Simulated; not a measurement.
## Single-point calculation of Be62Ga2C32 (part 1 of 2)

- system: Be62Ga2C32 (defect cell, 96 atoms in the cell)
- method: DFT, r2SCAN, PAW, plane waves

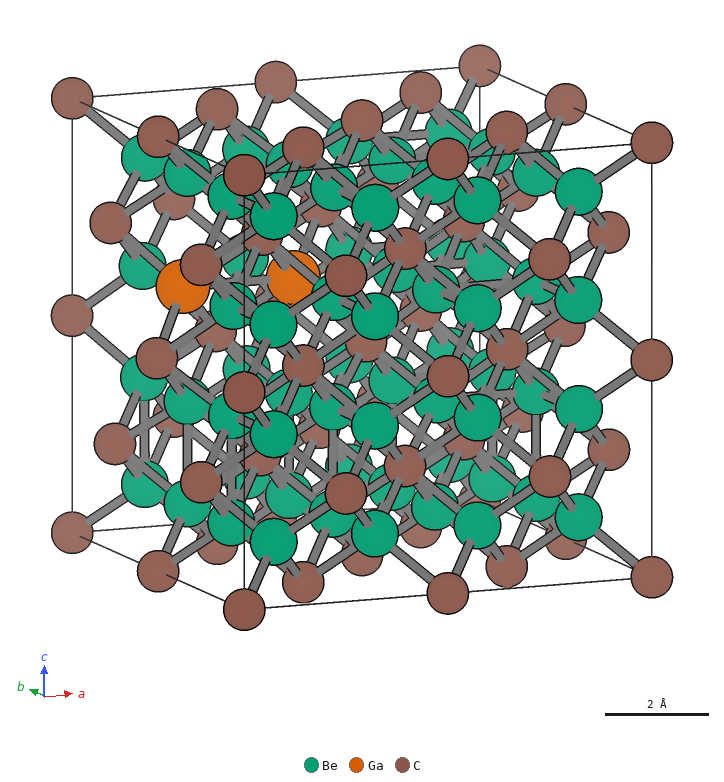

Figure 1. The input geometry (ball-and-stick view of the cell of the calculation, seen slightly off an axis).

Summary

```tsv
quantity	value
outcome	converged
electrons treated	278
free energy	−21437.3974 eV
Fermi energy	12.576 eV
largest force (length of the vector)	0.084 eV/Å
hardware	8 threads of Intel Xeon, 14 GiB of memory available, shared host
wall time	15 s (CPU time 1.9 min)
peak memory	2.4 GiB
```

Notes

The k-point mesh is coarse for a cell of this size, so the results may not be converged.

Input
```yaml
crystal:
  lattice:
    - [8.621276, 0.000000, 0.000000]
    - [0.000000, 8.621276, 0.000000]
    - [0.000000, 0.000000, 8.621276]
  atoms:
    - { symbol: Be, position: [0.373709, 0.125205, 0.124905] }
    - { symbol: Be, position: [0.373959, 0.125433, 0.624978] }
    - { symbol: Be, position: [0.374030, 0.625256, 0.125023] }
    - { symbol: Be, position: [0.873798, 0.125405, 0.125105] }
    - { symbol: Be, position: [0.872941, 0.125956, 0.625185] }
    - { symbol: Be, position: [0.872983, 0.625481, 0.125665] }
    - { symbol: Be, position: [0.861211, 0.628136, 0.627858] }
    - { symbol: Be, position: [0.125505, 0.372391, 0.125345] }
    - { symbol: Be, position: [0.125492, 0.360127, 0.625933] }
    - { symbol: Be, position: [0.125411, 0.874184, 0.124961] }
    - { symbol: Be, position: [0.124739, 0.885547, 0.625125] }
    - { symbol: Be, position: [0.625561, 0.373524, 0.124205] }
    - { symbol: Be, position: [0.627338, 0.370283, 0.624353] }
    - { symbol: Be, position: [0.625655, 0.873351, 0.126263] }
    - { symbol: Be, position: [0.627922, 0.876251, 0.626145] }
    - { symbol: Be, position: [0.125527, 0.125651, 0.372101] }
    - { symbol: Be, position: [0.125439, 0.125274, 0.873870] }
    - { symbol: Be, position: [0.125282, 0.626091, 0.359859] }
    - { symbol: Be, position: [0.124683, 0.625442, 0.885237] }
    - { symbol: Be, position: [0.625586, 0.124498, 0.373230] }
    - { symbol: Be, position: [0.625713, 0.126579, 0.873057] }
    - { symbol: Be, position: [0.627230, 0.624577, 0.370048] }
    - { symbol: Be, position: [0.627872, 0.626486, 0.876006] }
    - { symbol: Be, position: [0.125344, 0.124998, 0.124674] }
    - { symbol: Be, position: [0.124647, 0.124692, 0.624892] }
    - { symbol: Be, position: [0.124685, 0.625225, 0.124390] }
    - { symbol: Be, position: [0.625208, 0.125120, 0.124816] }
    - { symbol: Be, position: [0.625912, 0.125127, 0.624947] }
    - { symbol: Be, position: [0.625934, 0.625264, 0.124852] }
    - { symbol: Be, position: [0.636600, 0.625834, 0.625610] }
    - { symbol: Be, position: [0.375487, 0.372786, 0.372418] }
    - { symbol: Be, position: [0.377024, 0.370042, 0.878323] }
    - { symbol: Be, position: [0.377035, 0.878725, 0.369748] }
    - { symbol: Be, position: [0.374960, 0.876221, 0.875974] }
    - { symbol: Be, position: [0.872893, 0.371432, 0.371122] }
    - { symbol: Be, position: [0.874900, 0.375037, 0.873936] }
    - { symbol: Be, position: [0.874888, 0.874240, 0.374749] }
    - { symbol: Be, position: [0.872318, 0.878222, 0.877916] }
    - { symbol: Be, position: [0.374528, 0.373216, 0.126477] }
    - { symbol: Be, position: [0.374657, 0.361268, 0.627485] }
    - { symbol: Be, position: [0.374754, 0.874980, 0.125628] }
    - { symbol: Be, position: [0.376309, 0.886836, 0.626273] }
    - { symbol: Be, position: [0.874641, 0.374523, 0.125190] }
    - { symbol: Be, position: [0.873050, 0.372128, 0.625459] }
    - { symbol: Be, position: [0.874580, 0.874388, 0.127064] }
    - { symbol: Be, position: [0.872688, 0.877990, 0.627261] }
    - { symbol: Be, position: [0.374526, 0.126821, 0.372934] }
    - { symbol: Be, position: [0.374809, 0.125936, 0.874677] }
    - { symbol: Be, position: [0.374412, 0.627994, 0.360823] }
    - { symbol: Be, position: [0.376220, 0.626474, 0.886401] }
    - { symbol: Be, position: [0.874660, 0.125506, 0.374242] }
    - { symbol: Be, position: [0.874604, 0.127393, 0.874088] }
    - { symbol: Be, position: [0.872949, 0.625819, 0.371810] }
    - { symbol: Be, position: [0.872682, 0.627585, 0.877719] }
    - { symbol: Be, position: [0.127091, 0.372110, 0.371850] }
    - { symbol: Be, position: [0.124936, 0.370251, 0.877747] }
    - { symbol: Be, position: [0.124945, 0.878045, 0.369929] }
    - { symbol: Be, position: [0.126256, 0.876128, 0.875837] }
    - { symbol: Be, position: [0.629076, 0.371249, 0.370980] }
    - { symbol: Be, position: [0.626997, 0.374833, 0.873461] }
    - { symbol: Be, position: [0.627025, 0.873738, 0.374517] }
    - { symbol: Be, position: [0.628781, 0.878086, 0.877765] }
    - { symbol: Ga, position: [0.384677, 0.625544, 0.625030] }
    - { symbol: Ga, position: [0.113638, 0.625050, 0.624701] }
    - { symbol: C, position: [0.000524, 0.000242, 0.999925] }
    - { symbol: C, position: [0.000098, 0.000244, 0.499759] }
    - { symbol: C, position: [0.000106, 0.500055, 0.999957] }
    - { symbol: C, position: [0.993677, 0.492355, 0.492017] }
    - { symbol: C, position: [0.499843, 0.000244, 0.999960] }
    - { symbol: C, position: [0.500363, 0.000166, 0.499831] }
    - { symbol: C, position: [0.500332, 0.500153, 0.999832] }
    - { symbol: C, position: [0.507209, 0.492822, 0.492641] }
    - { symbol: C, position: [0.250139, 0.248957, 0.000401] }
    - { symbol: C, position: [0.250291, 0.248597, 0.499117] }
    - { symbol: C, position: [0.250103, 0.749867, 0.000328] }
    - { symbol: C, position: [0.250212, 0.758141, 0.488580] }
    - { symbol: C, position: [0.750133, 0.250669, 0.999075] }
    - { symbol: C, position: [0.750214, 0.248442, 0.499268] }
    - { symbol: C, position: [0.750074, 0.750315, 0.001380] }
    - { symbol: C, position: [0.750118, 0.749939, 0.499883] }
    - { symbol: C, position: [0.250150, 0.000723, 0.248619] }
    - { symbol: C, position: [0.250094, 0.000648, 0.749579] }
    - { symbol: C, position: [0.250261, 0.499440, 0.248276] }
    - { symbol: C, position: [0.250245, 0.488938, 0.757769] }
    - { symbol: C, position: [0.750121, 0.999380, 0.250396] }
    - { symbol: C, position: [0.750095, 0.001679, 0.750001] }
    - { symbol: C, position: [0.750195, 0.499564, 0.248143] }
    - { symbol: C, position: [0.750135, 0.500177, 0.749651] }
    - { symbol: C, position: [0.000212, 0.249381, 0.249072] }
    - { symbol: C, position: [0.999608, 0.249121, 0.749614] }
    - { symbol: C, position: [0.999584, 0.749907, 0.248823] }
    - { symbol: C, position: [0.992095, 0.757059, 0.756771] }
    - { symbol: C, position: [0.500067, 0.249401, 0.249112] }
    - { symbol: C, position: [0.500626, 0.248965, 0.749660] }
    - { symbol: C, position: [0.500624, 0.749981, 0.248661] }
    - { symbol: C, position: [0.507610, 0.757012, 0.756725] }
  symmetry: { detect: false }
kpoints:
  mp_grid: { grid: [1, 1, 1], shift: [0.25, 0.25, 0.25] }
hamiltonian:
  xc: r2scan
scf:
  occupations: { method: fermi_dirac, width: 0.01 }
output:
  forces: true
  eigenvalues: true
  populations: true
  eigenstates: { kpoints: [[0.25, 0.25, 0.25]], e_range: [-6.0, 6.0], localisation: true }
```

Command:
```bash
dft run in.yaml --threads 8 --pin off --max-ram 13300MiB --runs-dir r --events-out ev --progress --plain
```

The program's output
```
Pseudopotentials: kind: paw
Functional definition: r2SCAN
  parameter k0 = 0.174
  parameter k1 = 0.065
  parameter a1 = 4.9479
  exchange = r2scan_x(k0 = k0, k1 = k1, a1 = a1)
  correlation = r2scan_c
Crystal: 96 atoms, lattice volume = 640.788 Å³
Basis set: ecut = 500 eV, 16279 PW (Γ), exchange–correlation on 256×256×256 points (64 copies of the dense FFT grid, shifted against one another)
Bands: 235, of which v1, the nominal top of the filled ones, is band 139 counted from 1 (138 counted from 0)
Symmetry: 1 space group operations
k-points: 1
Non-local potential: Be, projectors of the file, l = 0: 2, l = 1: 2, l = 2: 1
Non-local potential: Ga, projectors of the file, l = 0: 2, l = 1: 2, l = 2: 3, l = 3: 1
Non-local potential: C, projectors of the file, l = 0: 2, l = 1: 2, l = 2: 1
PAW form: soft (Blöchl's): semilocal exchange-correlation on the pseudo side does not see the compensation charge
PAW frozen core: Be, regenerated for the run's functional (the file was generated under x = pbe(κ = 0.804, μ = 0.2195149727645171), c = pbe(β = 0.06672455060314922))
PAW frozen core: Ga, regenerated for the run's functional (the file was generated under x = pbe(κ = 0.804, μ = 0.2195149727645171), c = pbe(β = 0.06672455060314922))
PAW frozen core: C, regenerated for the run's functional (the file was generated under x = pbe(κ = 0.804, μ = 0.2195149727645171), c = pbe(β = 0.06672455060314922))
PAW one-centre angular grid: Be, 302 points (default); XC on 255 of its mesh's 2635 points in the sphere
PAW one-centre angular grid: Ga, 590 points (default); XC on 160 Gauss nodes
PAW one-centre angular grid: C, 302 points (default); XC on 239 of its mesh's 2573 points in the sphere
Initial density: superposition of atomic densities (neutral atoms: chi_scale 0, normalization atom), corrected by the library's trained network
Initial wavefunctions: pseudopotential atomic-orbital guess
Functional: x = r2scan, c = r2scan; τ floored in thin density (d = 2e-4 eV/Å³)
SCF iter   1: F=—  HF=-21433.681144 eV  |F-HF|=—  |Δ(HF+E_count)|=         —  Δρ=8.29e-3  dr2=4.49e-1  dr2_τ=8.09e0  ethr=1.77e-3  ⟨swp⟩=6.0  Hψ=1237  notcnv=0  defer=81
preconditioner: auto → Resta (q_TF=auto, 2.374 Å⁻¹)  ε∞=3.8  [insulator: Δε(μ)=0.272 eV  Ē_g=14.597 eV  σ=0.010 eV  W_gap=1.00  n_scr=146 (ndim 8)  ℏωp=24.5 eV  f_vac=0.000  D(μ)=0.00/eV (n_scr^D=0)  ε∞_Penn≈3.8]
SCF iter   2: F=—  HF=-21437.390390 eV  |F-HF|=—  |Δ(HF+E_count)|=    3.71e0  Δρ=5.66e-3  dr2=1.93e-1  dr2_τ=2.44e-3  ethr=1.62e-4  ⟨swp⟩=3.0  Hψ=425  notcnv=0  defer=86
SCF iter   3: F=—  HF=-21437.415772 eV  |F-HF|=—  |Δ(HF+E_count)|=   2.54e-2  Δρ=2.26e-3  dr2=3.07e-2  dr2_τ=2.57e-3  ethr=6.94e-5  ⟨swp⟩=3.0  Hψ=299  notcnv=0  defer=86
SCF iter   4: F=—  HF=-21437.396310 eV  |F-HF|=—  |Δ(HF+E_count)|=   1.95e-2  Δρ=7.67e-4  dr2=3.88e-3  dr2_τ=2.24e-4  ethr=1.10e-5  ⟨swp⟩=3.0  Hψ=303  notcnv=0  defer=86
SCF iter   5: F=—  HF=-21437.396685 eV  |F-HF|=—  |Δ(HF+E_count)|=   3.75e-4  Δρ=2.21e-4  dr2=4.12e-4  dr2_τ=4.08e-5  ethr=1.39e-6  ⟨swp⟩=2.0  Hψ=298  notcnv=0  defer=86
SCF iter   6: F=—  HF=-21437.396833 eV  |F-HF|=—  |Δ(HF+E_count)|=   1.48e-4  Δρ=1.08e-4  dr2=8.40e-5  dr2_τ=3.90e-6  ethr=1.48e-7  ⟨swp⟩=2.0  Hψ=288  notcnv=0  defer=86
SCF iter   7: F=—  HF=-21437.397403 eV  |F-HF|=—  |Δ(HF+E_count)|=   5.69e-4  Δρ=4.91e-5  dr2=1.52e-5  dr2_τ=4.36e-7  ethr=3.02e-8  ⟨swp⟩=2.0  Hψ=367  notcnv=0  defer=86
SCF iter   8: F=—  HF=-21437.397407 eV  |F-HF|=—  |Δ(HF+E_count)|=   4.85e-6  Δρ=2.12e-5  dr2=2.66e-6  dr2_τ=5.02e-8  ethr=5.46e-9  ⟨swp⟩=3.0  Hψ=283  notcnv=0  defer=86
SCF iter   9: F=—  HF=-21437.397409 eV  |F-HF|=—  |Δ(HF+E_count)|=   1.28e-6  Δρ=6.57e-6  dr2=2.84e-7  dr2_τ=7.66e-9  ethr=9.59e-10  ⟨swp⟩=2.0  Hψ=282  notcnv=0  defer=86
SCF iter  10: F=-21437.397409 eV  HF=-21437.397409 eV  |F-HF|=1.02e-8  |Δ(HF+E_count)|=   1.04e-7  Δρ=1.07e-6  dr2=6.08e-9  dr2_τ=1.74e-10  ethr=3.60e-11  ⟨swp⟩=17.0  Hψ=1657  notcnv=0
SCF 1 converged in 10 iterations: F = -21437.397409 eV  dr2 = 6.08e-9
  greatest PAW one-centre occupation: 0.994 electrons in one spin orbital (limit 2), on the Ga atom at site 62 (counted from 0), in its partial waves of l = 2
```

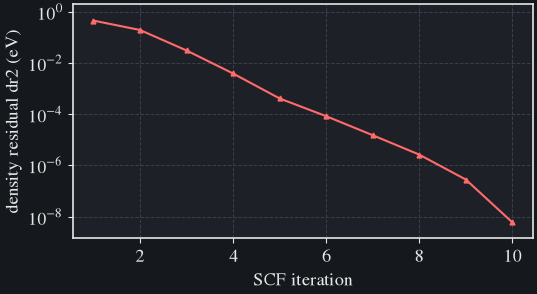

Figure 2. Convergence of the self-consistent field: density residual dr2 against the SCF iteration. The residual falls at every step.

```
NSCF: frozen V_eff on 1 k-points
SCF converged after 10 iterations
Free energy (F): -21437.397409 eV
Harris-Foulkes:  -21437.397409 eV  (|F-HF|=1.02e-8)
Internal energy: -21437.397361 eV  (E = F + TS)
E sigma→0 (E₀):  -21437.397385 eV
Entropy (-TS):   -0.000048 eV (-0.000 meV/atom)
Fermi energy:    12.576241 eV
--- Per-component energies (eV) ---
  E_band       = 731.180177
  E_kinetic    = 4576.021303
  E_local      = -8184.713569  (includes V_loc(G=0)·N_el)
  E_nonlocal   = 1961.082609
  E_hartree    = 3526.988494
  E_xc         = -2897.423929
  E_vxc        = -3709.800937  (∫ρ·V_xc dr)
  E_paw        = -11010.756463  (= ΣΔE_a)
  E_vpaw       = -1145.674050  (= ΣTr[D̂ρ^β])
  E_aug_tail   = 0.000041  (compensation charges beyond the density's cutoff)
  E_vtau       = 180.286893  (kinetic-family band-sum trace: ∫τ·v_τ [+ j·A + Jᵃ·Aᵃ] dr)
  E_ewald      = -9405.751272
  E_core_change = -2.844576  (= ΣΔE_core)
  E_smearing   = -0.000048  (= −TS)
  E_closure    = 0.000000  (closes the sum)
  Σ components = -21437.397409   (vs F -21437.397409, Δ=0.00e0)
```
